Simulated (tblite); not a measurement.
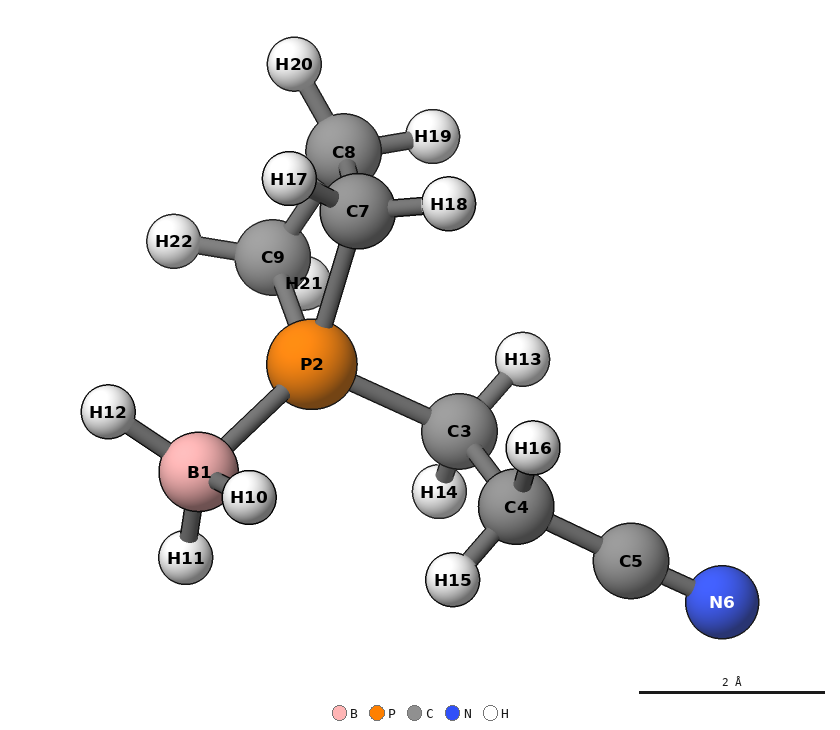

Numbered structure. The geometry was computed by an optimisation with GFN2-xTB. A GFN2-xTB frequency run at this geometry shows a minimum.

List the bonds and their lengths. Leave out bonds to hydrogen.

```
 bond  length (Å)   order
B1–P2       1.921  single
P2–C3       1.852  single
P2–C7       1.861  single
P2–C9       1.862  single
C3–C4       1.532  single
C4–C5       1.440  single
C5–N6       1.143  triple
C7–C8       1.540  single
C8–C9       1.540  single
```

The GFN2-xTB harmonic vibrations run behind this (22 atoms in its input) took 0.6 s on one thread of AMD EPYC 9R45, with a peak memory of 0.18 GiB. The host was shared with other jobs.
